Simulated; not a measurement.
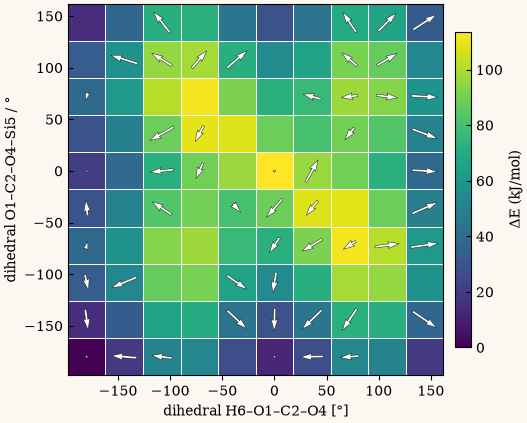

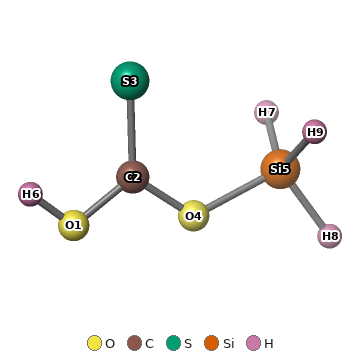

Energy landscape of CH4O2SSi, SMILES OC(=S)O[SiH3]. 
- First axis: dihedral H6–O1–C2–O4. Second axis: dihedral O1–C2–O4–Si5.
- Nothing is relaxed (all other coordinates rigid).
- Grid: 10 × 10 points; 53 points were computed and 47 follow by symmetry.
- Energies are in kJ/mol, from the lowest grid point.
- Energies and slopes of some neighbouring points disagree (a jump in structure or state, or too coarse a mesh).
- Theory: RKS r2SCAN0-D4/def2-SVP.

In the figure: one coloured cell a grid point, arrows along the force (downhill), their lengths compressed. The second picture is the structure at the lowest point.

### What does the map say about the system?

The lowest grid point is at dihedral H6–O1–C2–O4 = −180°, dihedral O1–C2–O4–Si5 = −180°. Some other grid points that lie below all their computed neighbours, which need not make them true minima: dihedral H6–O1–C2–O4 = 0°, dihedral O1–C2–O4–Si5 = −180° (12 kJ/mol higher); dihedral H6–O1–C2–O4 = −180°, dihedral O1–C2–O4–Si5 = 0° (20 kJ/mol higher). The highest grid point, dihedral H6–O1–C2–O4 = 0°, dihedral O1–C2–O4–Si5 = 0°, lies 114 kJ/mol above the lowest. At the highest point the unbonded atoms Si5···H6 come to 1.94 Å, against 4.49 Å at the lowest; the sum of their van der Waals radii is about 3.4 Å.

The values on the grid:

| dihedral O1–C2–O4–Si5 ↓, dihedral H6–O1–C2–O4 → | −180 | −144 | −108 | −72 | −36 | 0 | 36 | 72 | 108 | 144 |
| --- | --- | --- | --- | --- | --- | --- | --- | --- | --- | --- |
| 144 | 15 | 38 | 72 | 72 | 45 | 29 | 43 | 69 | 66 | 32 |
| 108 | 33 | 58 | 95 | 98 | 72 | 54 | 66 | 91 | 87 | 52 |
| 72 | 38 | 61 | 101 | 112 | 91 | 72 | 77 | 97 | 93 | 59 |
| 36 | 29 | 49 | 88 | 109 | 108 | 88 | 80 | 89 | 83 | 50 |
| 0 | 20 | 39 | 72 | 89 | 96 | 114 | 96 | 89 | 72 | 39 |
| −36 | 29 | 50 | 83 | 89 | 80 | 88 | 108 | 109 | 88 | 49 |
| −72 | 38 | 59 | 93 | 97 | 77 | 72 | 91 | 112 | 101 | 61 |
| −108 | 33 | 52 | 87 | 91 | 66 | 54 | 72 | 98 | 95 | 58 |
| −144 | 15 | 32 | 66 | 69 | 43 | 29 | 45 | 72 | 72 | 38 |
| −180 | 0 | 19 | 51 | 53 | 27 | 12 | 27 | 53 | 51 | 19 |

Each point was launched as `dft run input.yaml --threads 1 --pin off --max-ram 2560MiB --backend cpu --events-out ev --progress --plain --runs-dir out`. Time for the 53 points that were run: 5.1 min on 1 thread of Intel(R) Xeon(R) Platinum 8488C (Sapphire Rapids) (shared host).
